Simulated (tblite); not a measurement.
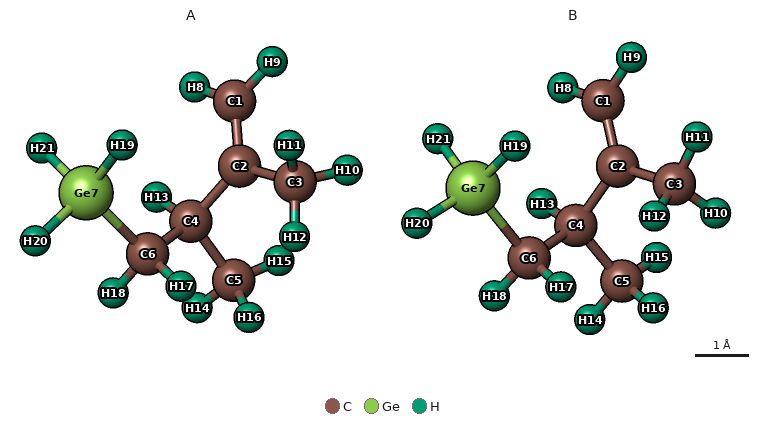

Two geometries of C6H14Ge, drawn at one scale. One is the start of a relaxation, the other its converged end. The picture is a ball-and-stick view, seen at a tilt.

These are results of GFN2-xTB geometry optimisation, gas phase (tblite), not measurements. 

Which one is relaxed?

Structure B is the relaxed one. After 146 geometry steps the energy has fallen by 0.511 eV. H10 moves most after the best rigid fit: 0.86 Å. Largest moves by element: H 0.86 Å, C 0.34 Å, Ge 0.14 Å. Some distances before and after: Ge7–H20 1.564 → 1.500 Å, Ge7–H21 1.556 → 1.493 Å, C4–C6 1.484 → 1.532 Å, C6–Ge7 1.926 → 1.972 Å. Among the angles between lasting bonds that change: C2–C4–C6 116.4° → 110.3°, C4–C5–H14 104.9° → 110.0°, C5–C4–C6 105.7° → 110.6°. Among other motions, groups turn about C2–C3 by about 55°. The run took 1.8 s on 1 thread of Arm Neoverse N1, with other jobs on the host.
